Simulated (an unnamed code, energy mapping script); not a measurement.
**RbCrBr3 in a distorted perovskite structure: exchange couplings from total energies (octahedra turned by 3°)**

Wanted: the magnetic order of RbCrBr3 in a distorted perovskite structure, its couplings and an estimate of its ordering temperature, by PBEsol+U (3.32 eV).

Program: the unnamed code. Level of theory: PBEsol with U = 3.32 eV on Cr d, ortho-atomic projectors; plane waves, U on orthogonalised atomic orbitals unless named otherwise, collinear spin, no spin–orbit coupling. Results are calculated unless marked as measured.

## 1. The structure

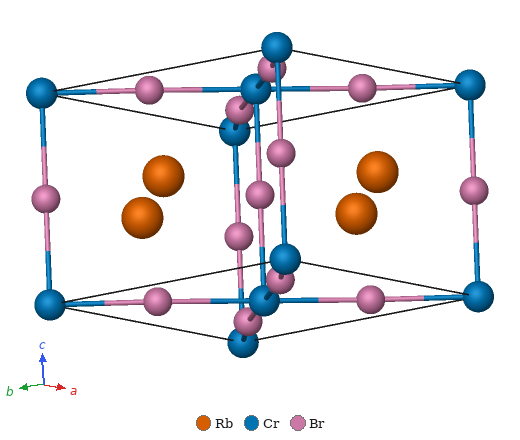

Start, viewed from a free direction; rubidium orange, chromium blue, bromine pink. Some periodic images of atoms are drawn too.

This cell was built for the study (perovskite prototype, lattice guessed from radii), not taken from an experiment; the compound need not form in this structure.

The parent cell was relaxed beforehand in the unnamed code under PBEsol with U = 3.15 eV on Cr d, ortho-atomic projectors, from parallel moments.

This cell differs from the relaxed one by: octahedra turned by 3°. The bonds from the magnetic cation to the anions keep their length, so the cell shrinks in the plane.

A Hubbard U penalises fractional filling of the shell. It raises the cost of virtual hops to the neighbours, so couplings that rest on such hops usually weaken.

## 2. One set of occupation matrices for all orders

A corrected shell can settle in several orbital fillings. One parallel run, with an occupation width a fifth wider than the orders use, therefore is to supply the occupation matrices. All orders start from them.

input.yaml reads:

```yaml
crystal:
  lattice:
    - [5.2423954895, 5.2423954895, 0.0]
    - [-5.2423954895, 5.2423954895, 0.0]
    - [0.0, 0.0, 5.24958987]
  atoms:
    - { symbol: Rb, position: [0.0, 0.5, 0.5] }
    - { symbol: Rb, position: [0.5, 0.0, 0.5] }
    - { symbol: Cr, position: [0.0, 0.0, 0.0], spin: 3.0 }
    - { symbol: Cr, position: [0.5, 0.5, 0.0], spin: 3.0 }
    - { symbol: Br, position: [0.0, 0.0, 0.5] }
    - { symbol: Br, position: [0.5, 0.5, 0.5] }
    - { symbol: Br, position: [0.263101945, 0.236898055, 0.0] }
    - { symbol: Br, position: [0.736898055, 0.763101945, 0.0] }
    - { symbol: Br, position: [0.236898055, 0.736898055, 0.0] }
    - { symbol: Br, position: [0.763101945, 0.263101945, 0.0] }
magnetization:
  spin_polarized: true
kpoints:
  mp_grid: { grid: [5, 5, 7] }
hamiltonian:
  xc: pbesol
  hubbard:
    sites: [{ species: Cr, l: d, u_eff: 3.32 }]
    projectors: ortho-atomic
scf:
  occupations: { method: fermi_dirac, width: 0.06 }
output:
  eigenvalues: true
```

Started as:

```bash
dft run input.yaml --threads 4 --pin off --max-ram 8192MiB --backend cpu --events-out ev --progress --plain --runs-dir out
```

Numbers of over 12 decimals in the logs are rounded to 6 here.

Output:

```text
Engine: dft, aarch64-unknown-linux-gnu
Pseudopotentials: kind: paw
Pseudopotential: Rb, paw, valence charge 9, recommended cutoff 420 eV (normal), Rb.paw
Pseudopotential: Cr, paw, valence charge 14, recommended cutoff 420 eV (normal), Cr.paw
Pseudopotential: Br, paw, valence charge 7, recommended cutoff 420 eV (normal), Br.paw
Functional definition: PBEsol
  exchange = pbesol_x
  correlation = pbesol_c
Crystal: 10 atoms, lattice volume = 288.546 Å³
Basis set: ecut = 420 eV, 5633 PW (Γ)
Bands: 57, of which v1, the nominal top of the filled ones, is band 44 counted from 1 (43 counted from 0)
Symmetry: 16 space group operations
Space group: P4/mbm (ITA 127), of the structure as read, at distance tolerance 6.6e-5 Å
Magnetic group: BNS 127.387 (UNI 1047), of the structure as read, at distance tolerance 6.6e-5 Å
k-points: 24 of 175
Non-local potential: Rb, projectors of the file, l = 0: 3, l = 1: 2, l = 2: 2
Non-local potential: Cr, projectors of the file, l = 0: 3, l = 1: 2, l = 2: 3, l = 3: 1
Non-local potential: Br, projectors of the file, l = 0: 2, l = 1: 2, l = 2: 2
PAW form: soft (Blöchl's): semilocal exchange-correlation on the pseudo side does not see the compensation charge
PAW frozen core: Rb, regenerated for the run's functional, and the local potential with it (the file was generated under x = pbe(κ = 0.804, μ = 0.219515), c = pbe(β = 0.066725))
PAW frozen core: Cr, regenerated for the run's functional, and the local potential with it (the file was generated under x = pbe(κ = 0.804, μ = 0.219515), c = pbe(β = 0.066725))
PAW frozen core: Br, regenerated for the run's functional, and the local potential with it (the file was generated under x = pbe(κ = 0.804, μ = 0.219515), c = pbe(β = 0.066725))
PAW one-centre angular grid: Rb, 110 points (default); XC on 64 Gauss nodes
PAW one-centre angular grid: Cr, 590 points (default); XC on 64 Gauss nodes
PAW one-centre angular grid: Br, 110 points (default); XC on 64 Gauss nodes
Initial density: superposition of atomic densities (chi_scale 0.1, normalization cell, long waves kept (reshape's long-wave potential 0.00 eV rms))
Starting moments: Σ|m| = 6 μB on 2 of 10 sites
Initial wavefunctions: pseudopotential atomic-orbital guess
Functional: x = pbesol(κ = 0.804, μ = 0.123457), c = pbesol(β = 0.046)
SCF iter   1: F=—  HF=-29559.456538 eV  |F-HF|=—  |Δ(HF+E_count)|=         —  Δρ=4.09e-2 (↑4.09e-2 ↓1.94e-2)  dr2=6.53e0  dr2_m=1.66e0  M=8.000 μB ∫|m|=8.750 μB  β_m=1.00  ethr=3.10e-3  ⟨swp⟩=11.0  Hψ=13521  notcnv=0  defer=12
preconditioner: auto → Kerker (q_TF=auto, 2.238 Å⁻¹)  [metal: Δε(μ)=0.014 eV  Ē_g=10.095 eV  σ=0.060 eV  W_gap=0.06  n_scr=46 (ndim 8)  ℏωp=18.0 eV  f_vac=0.000  D(μ)=2.14/eV (n_scr^D=4)]
[...]
Symmetry: 8 space group operations
k-points: 36 of 175
[...]
Starting moments: Σ|m| = 6 μB on 2 of 10 sites; this step starts from the density that it was given
[...]
spin=Collinear: Kerker preconditioning applied to the charge; magnetization (m = ρ↑ − ρ↓) channel mixes plain (no charge-response kernel on spin).
[...]
an SCF along what the orbitals of the run's state read of its open shells (or to have them read: on a GPU, or by another smearing), with 8 of the crystal's symmetry operations given up (36 k-points in place of 24), reached no lower state that the run goes on to. This is no proof of a minimum
[...]
spin=Collinear: Kerker preconditioning applied to the charge; magnetization (m = ρ↑ − ρ↓) channel mixes plain (no charge-response kernel on spin).
[...]
an SCF along what the orbitals of the run's state read of its open shells (or to have them read: on a GPU, or by another smearing), with 8 of the crystal's symmetry operations given up (36 k-points in place of 24), reached no lower state that the run goes on to. This is no proof of a minimum
SCF converged after 16 iterations
Magnetization: 8.0000 μB (48.0000 up, 40.0000 down)
Absolute magnetization: 8.8866 μB (∫|ρ↑−ρ↓|, with the PAW one-centre terms)
Spin contamination: 0.2549 ħ² per cell (⟨S²⟩ above its minimum at these occupations)
Per-site moments (μB) at R_I (Å): [(0.00245124, 1.490658), (0.00245124, 1.490658), (3.715322, 1.082728), (3.715322, 1.082728), (-0.056963, 1.082728), (-0.056963, 1.082728), (-0.057575, 1.082728), (-0.057575, 1.082728), (-0.057575, 1.082728), (-0.057575, 1.082728)]
Free energy (F): -29559.111966 eV
Harris-Foulkes:  -29559.111966 eV  (|F-HF|=2.06e-8)
Internal energy: -29559.090005 eV  (E = F + TS)
E sigma→0 (E₀):  -29559.100986 eV
Entropy (-TS):   -0.021961 eV (-2.196 meV/atom)
Fermi energy:    4.945785 eV
--- Per-component energies (eV) ---
  E_band       = -867.337894
  E_kinetic    = 1871.514383
  E_local      = -7187.506305  (includes V_loc(G=0)·N_el)
  E_nonlocal   = 948.459731
  E_hartree    = 2698.557850
  E_xc         = -2101.887998
  E_vxc        = -1246.574384  (∫ρ·V_xc dr)
  E_hubbard    = 2.444718  (on-site DFT+U / exact-exchange correction)
  E_vhub       = -10.878053  (the Hubbard potential's part of the band-sum identity)
  E_paw        = -20701.352124  (= ΣΔE_a)
  E_vpaw       = -639.476032  (= ΣTr[D̂ρ^β])
  E_aug_tail   = 0.000715  (compensation charges beyond the density's cutoff)
  E_ewald      = -5090.441937
  E_core_change = 1.120962  (= ΣΔE_core)
  E_smearing   = -0.021961  (= −TS)
  E_closure    = 0.000000  (closes the sum)
  Σ components = -29559.111966   (vs F -29559.111966, Δ=0.00e0)
--- Band table (eV; the first three rows and the last of 48) ---
  k-point 0 ↑: bands = [... 40 lower, 3.3589, 3.3589, 3.4864, 3.6487, 3.6679, 3.6679, 3.8347, 3.8562, ... 9 higher]
  k-point 1 ↑: bands = [... 40 lower, 3.4062, 3.4062, 3.5041, 3.6697, 3.6697, 3.6902, 3.8357, 4.2245, ... 9 higher]
  k-point 2 ↑: bands = [... 40 lower, 3.5465, 3.5685, 3.5685, 3.6775, 3.6775, 3.7083, 3.8391, 4.5480, ... 9 higher]
  k-point 23 ↓: bands = [... 40 lower, 8.6651, 8.7812, 9.2710, 9.3141, 9.3204, 9.3565, 9.4957, 9.5609, ... 9 higher]
Occupation matrices written to <dir>
```

It took 2.1 min on 4 threads of Arm Neoverse V2, shared host; peak memory 3 GiB; 8.3 min of CPU time.

In the SCF lines HF is the Harris–Foulkes energy and dr2 the Hartree energy of the density residual, in eV; the loop may stop once dr2 is under the threshold and the program's other checks hold. Hψ counts applications of the Hamiltonian.

This step gave:

| Property | Result |
| --- | --- |
| final state | ferromagnetic |
| electrons in the corrected shells | 4.749, 4.749 e |
| largest moment | 3.715 μB |

## 3. Parallel start in cell A (10 atoms)

The parallel order is the zero of energy for this cell and mesh.

This run holds the same structure in another cell (a 7.414 → 5.250 Å, c 5.250 → 7.414 Å).

input.yaml reads:

```yaml
crystal:
  lattice:
    - [0.0, 0.0, 5.24958987]
    - [5.2423954895, 5.2423954895, 0.0]
    - [-5.2423954895, 5.2423954895, 0.0]
  atoms:
    - { symbol: Rb, position: [0.5, 0.0, 0.5] }
    - { symbol: Rb, position: [0.5, 0.5, 0.0] }
    - { symbol: Cr, position: [0.0, 0.0, 0.0], spin: 3.0 }
    - { symbol: Cr, position: [0.0, 0.5, 0.5], spin: 3.0 }
    - { symbol: Br, position: [0.5, 0.0, 0.0] }
    - { symbol: Br, position: [0.5, 0.5, 0.5] }
    - { symbol: Br, position: [0.0, 0.263101945, 0.236898055] }
    - { symbol: Br, position: [0.0, 0.736898055, 0.763101945] }
    - { symbol: Br, position: [0.0, 0.236898055, 0.736898055] }
    - { symbol: Br, position: [0.0, 0.763101945, 0.263101945] }
magnetization:
  spin_polarized: true
kpoints:
  mp_grid: { grid: [7, 5, 5] }
hamiltonian:
  xc: pbesol
  hubbard:
    sites:
      - { species: Cr, l: d, u_eff: 3.32 }
      - { site: 2, l: d, u_eff: 3.32, starting_ns: [{ spin: up, occupation_matrix: cr3_major }, { spin: down, occupation_matrix: cr3_minor }] }
      - { site: 3, l: d, u_eff: 3.32, starting_ns: [{ spin: up, occupation_matrix: cr4_major }, { spin: down, occupation_matrix: cr4_minor }] }
    projectors: ortho-atomic
    occupation_matrices:
      cr3_major:
        matrix:
          - [0.716, 0.0, 0.0, 0.0, 0.0]
          - [0.0, 0.994, 0.0, 0.0, 0.0]
          - [0.0, 0.0, 0.994, 0.0, 0.0]
          - [0.0, 0.0, 0.0, 0.714, 0.031]
          - [0.0, 0.0, 0.0, 0.031, 0.991]
      cr3_minor:
        matrix:
          - [0.113, 0.0, 0.0, 0.0, 0.0]
          - [0.0, 0.038, 0.0, 0.0, 0.0]
          - [0.0, 0.0, 0.038, 0.0, 0.0]
          - [0.0, 0.0, 0.0, 0.113, -0.007]
          - [0.0, 0.0, 0.0, -0.007, 0.038]
      cr4_major:
        matrix:
          - [0.716, 0.0, 0.0, 0.0, 0.0]
          - [0.0, 0.994, 0.0, 0.0, 0.0]
          - [0.0, 0.0, 0.994, 0.0, 0.0]
          - [0.0, 0.0, 0.0, 0.714, -0.031]
          - [0.0, 0.0, 0.0, -0.031, 0.991]
      cr4_minor:
        matrix:
          - [0.113, 0.0, 0.0, 0.0, 0.0]
          - [0.0, 0.038, 0.0, 0.0, 0.0]
          - [0.0, 0.0, 0.038, 0.0, 0.0]
          - [0.0, 0.0, 0.0, 0.113, 0.007]
          - [0.0, 0.0, 0.0, 0.007, 0.038]
scf:
  occupations: { method: fermi_dirac, width: 0.05 }
output:
  eigenvalues: true
```

Output:

```text
[...]
Crystal: 10 atoms, lattice volume = 288.546 Å³
Basis set: ecut = 420 eV, 5633 PW (Γ)
Bands: 57, of which v1, the nominal top of the filled ones, is band 44 counted from 1 (43 counted from 0)
Symmetry: 16 space group operations
[...]
k-points: 24 of 175
[...]
Starting moments: Σ|m| = 6 μB on 2 of 10 sites
[...]
SCF iter   1: F=—  HF=-29560.003981 eV  |F-HF|=—  |Δ(HF+E_count)|=         —  Δρ=3.90e-2 (↑3.90e-2 ↓2.01e-2)  dr2=5.71e0  dr2_m=1.65e0  M=8.000 μB ∫|m|=8.739 μB  β_m=1.00  ethr=3.10e-3  ⟨swp⟩=11.4  Hψ=13630  notcnv=0  defer=11
[...]
SCF iter   8: F=—  HF=-29559.099103 eV  |F-HF|=—  |Δ(HF+E_count)|=   1.01e-2  Δρ=3.00e-4 (↑2.85e-4 ↓3.00e-4)  dr2=7.98e-4  dr2_m=3.59e-6  M=8.000 μB ∫|m|=8.895 μB  β_m=0.30  ethr=3.40e-6  ⟨swp⟩=2.0  Hψ=4397  notcnv=0  defer=215
[...]
spin-set hold released at iteration 8 (site moments contracting): the magnetisation degrees of freedom join the quasi-Newton model from the next iteration; the mixer history was flushed
SCF iter   9: F=—  HF=-29559.103926 eV  |F-HF|=—  |Δ(HF+E_count)|=   4.82e-3  Δρ=2.32e-4 (↑2.05e-4 ↓2.32e-4)  dr2=5.03e-4  dr2_m=5.73e-6  M=8.000 μB ∫|m|=8.896 μB  β_m=0.65  ethr=9.07e-7  ⟨swp⟩=1.0  Hψ=2533  notcnv=0  defer=215
[...]
SCF iter  15: F=-29559.108500 eV  HF=-29559.108500 eV  |F-HF|=2.57e-8  |Δ(HF+E_count)|=   8.76e-8  Δρ=3.18e-6 (↑3.18e-6 ↓1.03e-6)  dr2=5.48e-8  dr2_m=4.42e-9  M=8.000 μB ∫|m|=8.901 μB  ethr=1.14e-10  ⟨swp⟩=13.5  Hψ=12448  notcnv=0
SCF 1 converged in 15 iterations: F = -29559.108500 eV  dr2 = 5.48e-8
[...]
SCF converged after 15 iterations
Magnetization: 8.0000 μB (48.0000 up, 40.0000 down)
Absolute magnetization: 8.8865 μB (∫|ρ↑−ρ↓|, with the PAW one-centre terms)
[...]
Per-site moments (μB) at R_I (Å): [(0.00245261, 1.490658), (0.00245261, 1.490658), (3.715344, 1.082728), (3.715344, 1.082728), (-0.057071, 1.082728), (-0.057071, 1.082728), (-0.057488, 1.082728), (-0.057488, 1.082728), (-0.057488, 1.082728), (-0.057488, 1.082728)]
Free energy (F): -29559.108500 eV
[...]
Internal energy: -29559.092160 eV  (E = F + TS)
E sigma→0 (E₀):  -29559.100330 eV
Entropy (-TS):   -0.016340 eV (-1.634 meV/atom)
Fermi energy:    4.945532 eV
[...]
--- Specified on-site occupations, and those of the state reported ---
  electrons in the specified blocks: 9.4980 specified, 9.4986 found
  site 3 (l=d) ↑: largest change of an orbital's occupation 0.0014; electrons 4.4090 specified, 4.4093 found; spectral distance 0.0019
[...]
site 3 (l=d) ↓: largest change of an orbital's occupation 0.0006; electrons 0.3400 specified, 0.3400 found; spectral distance 0.0007
[...]
--- Band table (eV; the first three rows and the last of 48) ---
  k-point 0 ↑: bands = [... 40 lower, 3.3590, 3.3590, 3.4870, 3.6499, 3.6676, 3.6676, 3.8311, 3.8585, ... 9 higher]
  k-point 1 ↑: bands = [... 40 lower, 3.1216, 3.3914, 3.4804, 3.5906, 3.6246, 3.6426, 3.9272, 4.0850, ... 9 higher]
  k-point 2 ↑: bands = [... 40 lower, 3.2948, 3.3449, 3.3851, 3.4728, 3.5023, 3.5736, 4.0129, 4.0607, ... 9 higher]
  k-point 23 ↓: bands = [... 40 lower, 8.6660, 8.7821, 9.2717, 9.3134, 9.3196, 9.3573, 9.4949, 9.5601, ... 9 higher]
Occupation matrices written to <dir>
```

It took 18 s on 4 threads; peak memory 1.1 GiB.

Spin moment in the sphere by atom:

```csv
atom,spin moment in the sphere (μB)
Rb1,0.00
Rb2,0.00
Cr3,3.72
Cr4,3.72
Br5,-0.06
Br6,-0.06
Br7,-0.06
Br8,-0.06
Br9,-0.06
Br10,-0.06
```

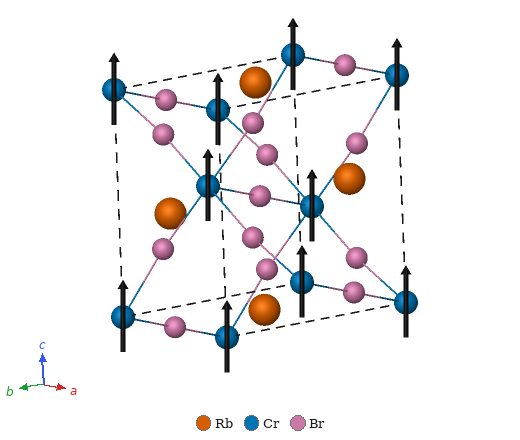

Spin moment in the sphere as arrows, the longest 3.72 μB. Up and down stand for the sign. Arrows give size and sign along the axis of quantisation, drawn up and down the page. Some periodic images of atoms are drawn too.

The run ends ferromagnetic.

[end of part 1 of 2]

[Logs and program files are shortened in this print: banners, set-up blocks, solver, clock and traceback lines can be left out without a mark of their own.]

[Logs are printed without paths, hosts, clocks, repeated set-up lines and the standing remarks that a program may print on its own settings, such as how far it seeks lower states.]

[Hosts, paths, dates, database ids (printed as entryN), source tags and the programs' standing remarks are cut or masked in the printed files.]

[Where a cell is said to come from a database of computed structures, the database is the Materials Project.]
